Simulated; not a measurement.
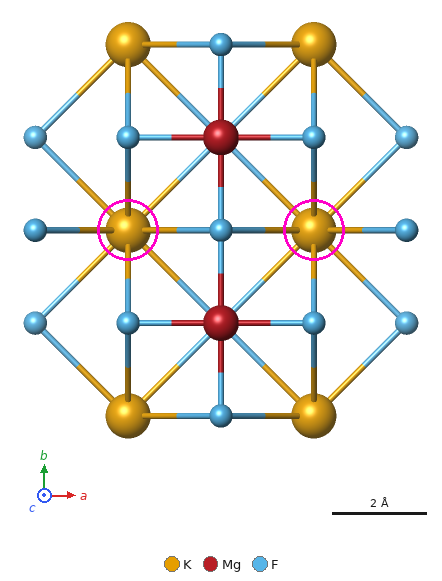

Perfect KMgF3. A ball-and-stick model of the atoms within 4.8 Å of one point, in a slice 5.0 Å thick across the line of sight, seen along the c axis.

Method: DFT, PBEsol, PAW, plane waves. Set-up: plane-wave cutoff 420 eV; k-point mesh 1 × 1 × 1; mesh shifted by (0.25, 0.25, 0.25); no spin polarisation. Fermi-Dirac smearing of 0.01 eV. The axes drawn are those of the host's conventional cell.

Two potassium atoms are replaced by zinc, the two sites 4.0 Å apart at the ringed places, in charge state 0. The supercell has 40 sites, and the atoms are relaxed at the host's cell.

Q: Predict the relaxed surroundings of the defect.

A: One site: in the host the K atom has 12 F at 2.82 Å; the Zn atom ends with 4 F at 2.15 Å, 1 Zn at 2.23 Å. The other site: in the host the K atom has 12 F at 2.82 Å; the Zn atom ends with 4 F at 2.15 Å, 1 Zn at 2.23 Å. Of the host's atoms, a fluorine atom moves furthest from its site, by 0.12 Å. The Zn atom itself moves about 1.11 Å from where it was put, the exact value depending on how a shift of the host is counted. The Zn atom itself moves about 2.87 Å from where it was put, the exact value depending on how a shift of the host is counted.

The relaxed defect, seen from the same direction:

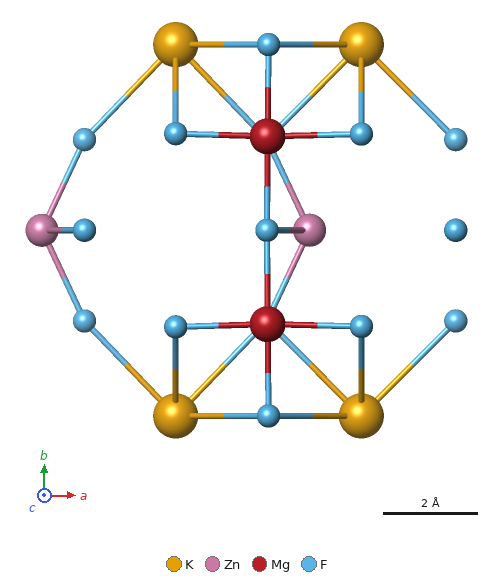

Limits of the set-up: the periodic images lie only 8.0 Å apart, so the values are limited by the cell's size.

Time and hardware: the PBEsol relaxation behind this (40 atoms in its input) took 30 s of wall time on 8 threads of Intel Xeon 6975P-C. Command: `dft run in.yaml --threads 8 --pin off --max-ram 13300MiB --runs-dir r --events-out ev --progress --plain`. The machine was shared, so the time is rough. The program was a development build.
